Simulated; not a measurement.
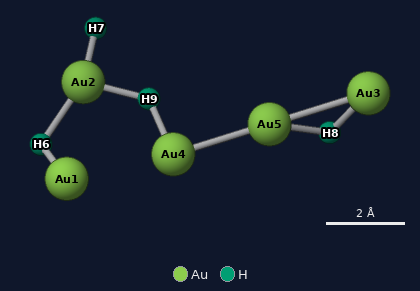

The structure (ball-and-stick view, seen at a tilt; atoms are numbered from 1 in the order of the input). Sticks mark near contacts. Bond lengths as drawn: Au–Au 2.61 to 2.68 Å and Au–H 1.59 to 1.95 Å.

**Au$_{5}$H$_{4}$: a changed input and its effect**

System: Au$_{5}$H$_{4}$, charge +1.
Method of the first run: RKS r2SCAN-D4/def2-TZVP.

The geometry comes from this level: PBE-D4/def2-SVP. Text and figures count atoms from 1; the logs count them from 0 in places.

### The input, the first run
```yaml
crystal:
  periodic: [false, false, false]
  atoms:
    - {symbol: Au, position_ang: [0.537879, -1.503964, 2.989143]}
    - {symbol: Au, position_ang: [-1.277480, -2.018732, 0.878172]}
    - {symbol: Au, position_ang: [0.581240, 4.063308, -2.941452]}
    - {symbol: Au, position_ang: [0.786008, 0.257807, 0.731347]}
    - {symbol: Au, position_ang: [0.708495, 2.083772, -1.133200]}
    - {symbol: H, position_ang: [-0.085591, -2.783169, 2.217891]}
    - {symbol: H, position_ang: [-2.272493, -2.234175, -0.336839]}
    - {symbol: H, position_ang: [1.530564, 2.758846, -2.537556]}
    - {symbol: H, position_ang: [-0.508622, -0.623683, 0.132495]}
basis:
  gaussian: {orbitals: def2-TZVP, initial_orbitals: start.molden}
total_charge: 1
hamiltonian: {xc: r2scan, dispersion: d4}
scf: {omitted_lower_state_checks: [starts]}
output: {orbitals: {seedname: orbitals}}
```

Command:
```bash
dft run in.yaml --threads 4 --pin off --events-out ev --progress --plain --max-ram 4787MiB
```

Hardware: 4 threads of Arm Neoverse V2, 23 GiB of memory available, shared host.

### Output (the first run)
```
Functional definition: r2SCAN
  parameter k0 = 0.174
  parameter k1 = 0.065
  parameter a1 = 4.9479
  exchange = r2scan_x(k0 = k0, k1 = k1, a1 = a1)
  correlation = r2scan_c
these checks for a lower state are left out or cut short: starts
1966 factors; their error is unknown
mean field evaluation 1: about -18535.8583 eV, gradient 7.3e0 eV
mean field evaluation 2: about -18535.9831 eV, gradient 2.0e-1 eV
mean field evaluation 4: about -18535.9640 eV, gradient 1.3e-3 eV
mean field -18535.96402069 eV, -681.1841136328 hartree, gradient 1.9e-5 eV, S^2 0.000000; 0 other end points of the search recorded, 0 dependent functions left out
reference -18535.96404343 eV, -681.1841144683 hartree; 49, 49 occupied and 175, 175 virtual orbitals, 1966 factors
Total energy: -18536.04575171 eV, -681.1871171921 hartree
Checks for a lower state left out: starts
```

For the second run the input was changed thus:
```diff
-hamiltonian: {xc: r2scan, dispersion: d4}
+hamiltonian: {xc: pbe0, dispersion: d4}
```

Predict how the results change.

The total energies belong to different models, so their difference says nothing on which is more stable or more accurate. The HOMO goes from −10.39 to −10.84 eV. The LUMO goes from −8.15 to −7.51 eV.

### Output (the second run)
```
Functional definition: PBE0
  parameter a = 0.25
  parameter kappa = 0.804
  parameter beta = 0.06672455060314922
  exchange = (1 - a)*pbe_x(kappa = kappa, mu = beta*pi^2/3) + a*exact_x
  correlation = pbe_c(beta = beta)
these checks for a lower state are left out or cut short: starts
2231 factors; their error is unknown
mean field evaluation 1: about -18525.6627 eV, gradient 4.2e1 eV
mean field evaluation 2: about -18526.3737 eV, gradient 1.2e0 eV
mean field evaluation 4: about -18526.5720 eV, gradient 1.4e-1 eV
mean field evaluation 8: about -18526.5721 eV, gradient 2.0e-5 eV
mean field -18526.57207216 eV, -680.8389658903 hartree, gradient 2.0e-5 eV, S^2 0.000000; 0 other end points of the search recorded, 0 dependent functions left out
reference -18526.57212323 eV, -680.8389677672 hartree; 49, 49 occupied and 175, 175 virtual orbitals, 2231 factors
Total energy: -18526.89370668 eV, -680.8507857409 hartree
Checks for a lower state left out: starts
```

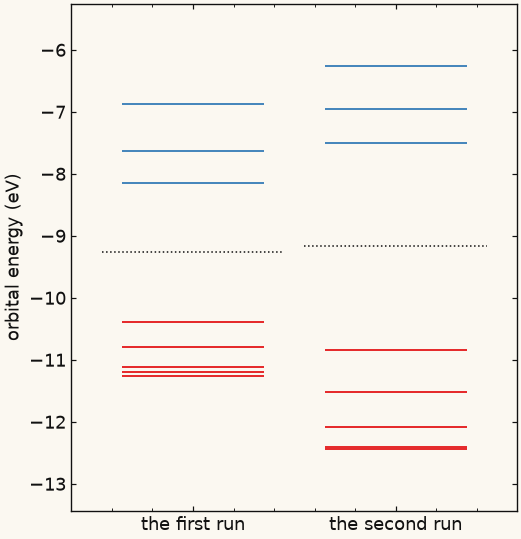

The five highest filled and three lowest empty orbital energies of the two runs; the dotted lines part filled from empty levels. The HOMO–LUMO gap is 2.24 eV in the first run and 3.33 eV in the second run.

### The two runs side by side

```csv
quantity,the first run,the second run
outcome,converged,converged
total energy (hartree),−681.187117,−680.850786
HOMO (eV),−10.39,−10.84
LUMO (eV),−8.15,−7.51
basis functions,224,224
wall time (shared host),8.5 s,7 s
```
